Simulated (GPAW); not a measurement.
# Band structure of PdTe₂

A single layer of PdTe₂ with a hexagonal cell, 2.7 Å from its lowest to its highest nuclei, a = 4.029 Å in the plane. These bands were computed with PBE in GPAW (a plane-wave cutoff of 450 eV). Dots are the computed points. Zero is the top of the valence band.

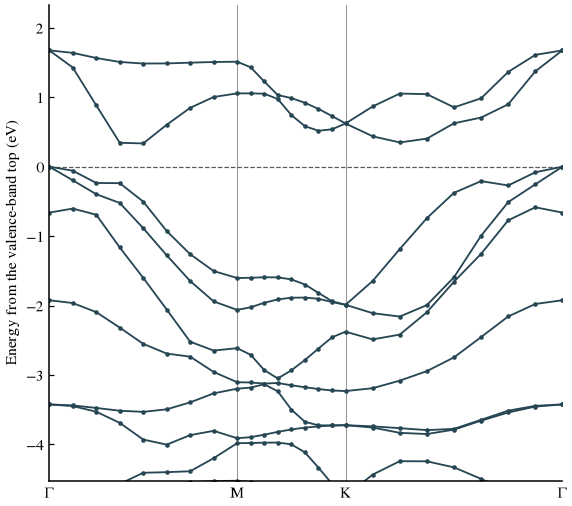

**Where on the path is the highest filled state?** At Γ.

**Where is the bottom of the conduction band?** Between Γ and M (about 50 % of the way from Γ). Another minimum, between K and Γ (about 25 % of the way from K), lies only 15 meV higher.

**Is the gap on this path direct, and how large is it?** Indirect, 0.33 eV; the smallest vertical gap is 0.58 eV.

Spin–orbit coupling is left out.

Measured cost of this study's runs, whether or not they are used above (GPAW, PBE, Te2Pd, 3 atoms, cutoff 450 eV), all on 8 MPI ranks of Arm Neoverse V2, shared host:

| run | k-mesh | wall time |
| --- | --- | --- |
| SCF | 9×9×1 | 6.9 s |
| bands | – | 9.7 s |

Each time is that of one step. Some steps read the files of earlier runs, which need not all be listed here.
